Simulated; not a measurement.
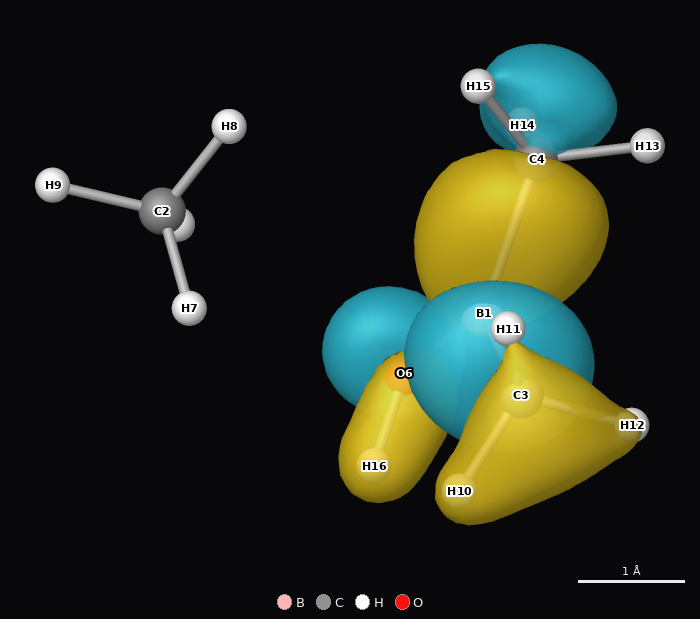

C$_{2}$H$_{7}$BO···CH$_{4}$. The HOMO at ±0.15 Å⁻³ᐟ² (yellow and cyan are the two phases), seen at a tilt.

The product side of a reaction path; geometry: PBE0-D4/def2-TZVP.

All numbers below come from RKS PBE0-D4/def2-TZVPP.

```xyz
16

B    -0.0267   -0.9462   -0.6510
C     0.4619    2.3422    0.7141
C    -1.5401   -0.8010   -0.2381
C     1.0253   -1.6510    0.2753
H     1.0346    1.8957   -0.0982
O     0.4273   -0.4664   -1.8447
H    -0.5969    2.3464    0.4557
H     0.6094    1.7625    1.6251
H     0.7991    3.3653    0.8783
H    -2.1157   -0.1082   -0.8595
H    -1.6426   -0.4883    0.8049
H    -2.0275   -1.7812   -0.3046
H     0.6358   -2.5800    0.7024
H     1.9673   -1.8619   -0.2341
H     1.2468   -1.0002    1.1299
H    -0.2579   -0.0276   -2.3553
```

Q: Where does this orbital lie, and at what energy?

A: It lies mainly on C3 (about 25 %), C4 (about 20 %), B1 (about 20 %) and O6 (about 15 %). Its energy is −8.40 eV.

Timing: a run of the PBE0-D4/def2-TZVPP calculation behind this (16 atoms in its input) took 2.2 s of wall time on 8 threads of Arm Neoverse V1. Launch command: `dft run in.yaml --threads 8 --pin off --events-out ev --progress --plain --max-ram 19148MiB`. The host was shared with other jobs. The program was a development build.
